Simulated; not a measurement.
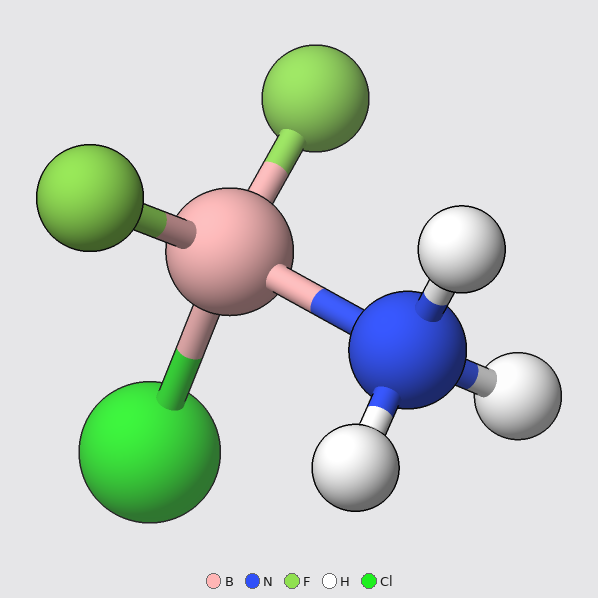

The computed structure is the end point of a PBE0-D4/def2-TZVP optimisation.

Q: Count the atoms of each element.

A: BClF2H3N, 8 atoms: 1 boron, 1 chlorine, 2 fluorine, 3 hydrogen and 1 nitrogen.

Q: Give the symmetry (Schoenflies symbol).

A: Cs.

Q: How many atoms are distinct by symmetry?

A: 6: 1 B, 1 N, 2 F, 2 H, 1 Cl, 1 H.

Q: How many bonds of each kind are drawn?

A: 3 N–H, 2 B–F, 1 B–N, 1 B–Cl. Sticks follow a distance rule.

Time and hardware: the PBE0-D4/def2-TZVP run behind this (8 atoms in its input) needed 95 s of wall time on 4 threads of Intel Xeon at 2.5 GHz. The host was shared with other jobs. The program was a development build.
